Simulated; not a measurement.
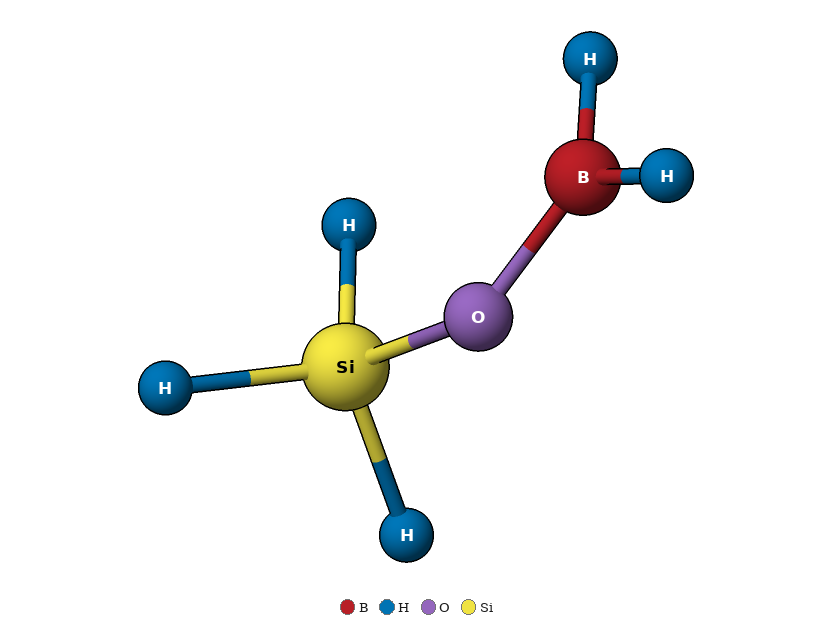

Harmonic vibrations computed with RKS PBE0-D4/def2-TZVP at a stationary point of the same level.

Q: Minimum or transition state?

A: A minimum: no imaginary frequency, and the lowest mode lies at 92 cm⁻¹.

Q: List the wavenumbers.

A: 18 modes: 92, 203, 278, 714, 728, 758, 949, 954, 966, 1021, 1059, 1229, 1396, 2233, 2252, 2253, 2536, 2634 cm⁻¹.

A run of the PBE0-D4/def2-TZVP vibrational analysis behind this (8 atoms in its input) needed 49 s (wall time) on 4 threads of Arm Neoverse N1. The host was shared with other jobs. The program was a development build.
